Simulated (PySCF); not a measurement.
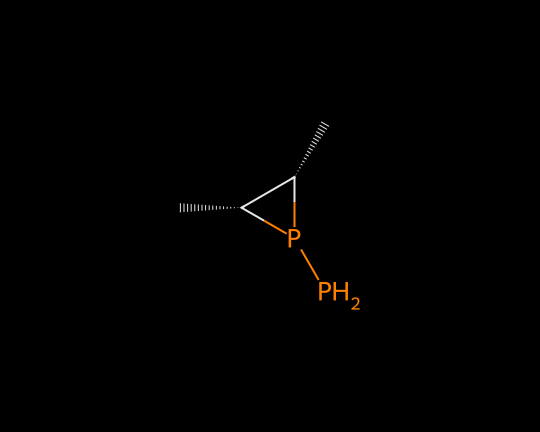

Computed geometry: GFN2-xTB optimisation. No frequency run is at hand to confirm it as a minimum. Properties computed with B3LYP/pcJ-1, gas phase (PySCF 2.14.0).

What is the dipole moment?

0.88 D.

The geometry is semi-empirical. Around P such bond lengths and angles can be off by a tenth of an ångström or more and by several degrees, and values that hang on the shape move with them.

The B3LYP/pcJ-1 indirect spin-spin coupling run behind this (16 atoms in its input) took 2.8 min (wall time) on one thread (processor not recorded).
